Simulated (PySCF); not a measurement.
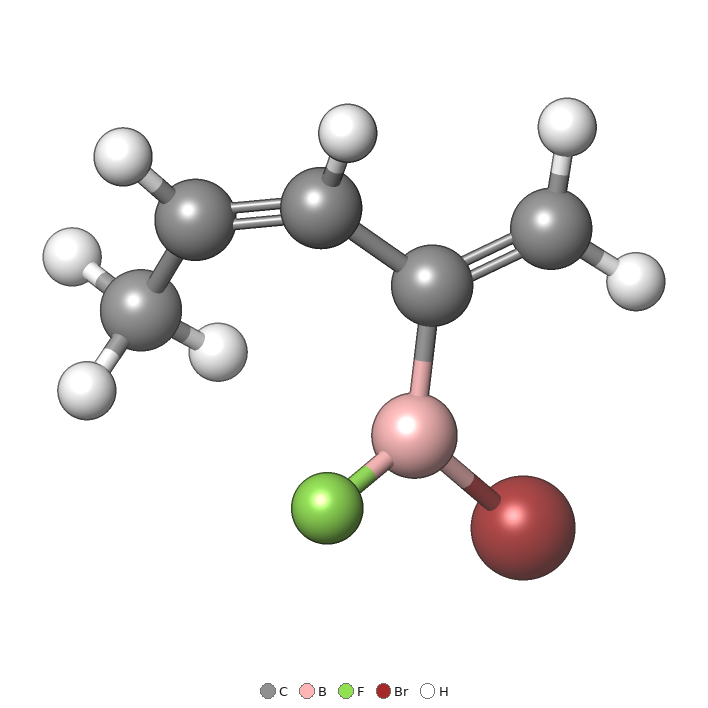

Computed geometry: GFN2-xTB optimisation. No frequency run is at hand to confirm it as a minimum. Method: CAM-B3LYP/def2-SVPD, gas phase (PySCF 2.14.0). Excitations: vertical, linear response.

Q: What is the brightest of the 8 lowest singlets?

A: 6.30 eV.

Q: Estimate the dipole moment.

A: 1.79 D.

Q: Estimate the mean static polarisability.

A: 95.8 bohr³.

Q: Estimate the lowest vertical singlet excitation.

A: 4.80 eV.

The geometry is semi-empirical. Around B, Br such bond lengths and angles can be off by a tenth of an ångström or more and by several degrees, and values that hang on the shape move with them.

Cost: the TDDFT CAM-B3LYP/def2-SVPD run behind this (15 atoms in its input) needed 2.2 min of wall time on one thread of Arm Neoverse N1, with a peak memory of 1.1 GiB. The host was shared with other jobs, which can slow a run.
